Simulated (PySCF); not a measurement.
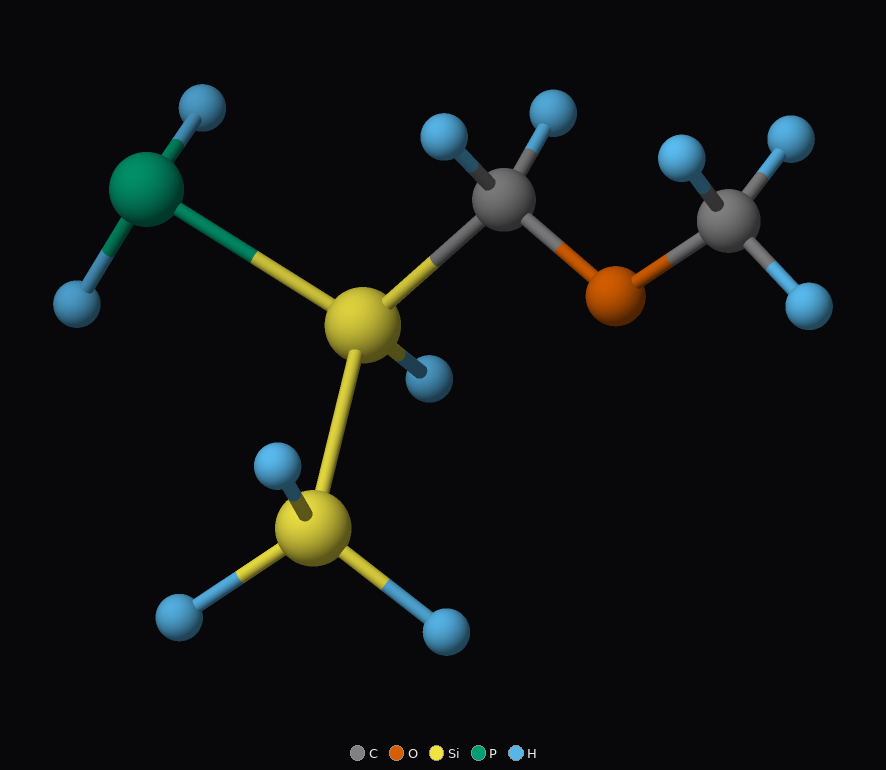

Computed geometry: PBE0-D3(BJ)/def2-SVP optimisation. No frequency run is at hand to confirm it as a minimum.

Draw it as a skeletal formula.

SMILES: COC[Si@@H]([SiH3])P

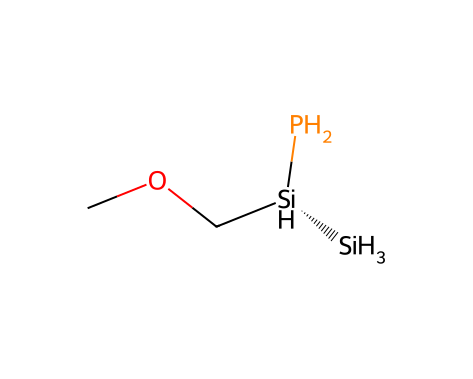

The PBE0-D3(BJ)/def2-SVP geometry optimisation behind this (17 atoms in its input) took 96 s on one thread (processor not recorded).
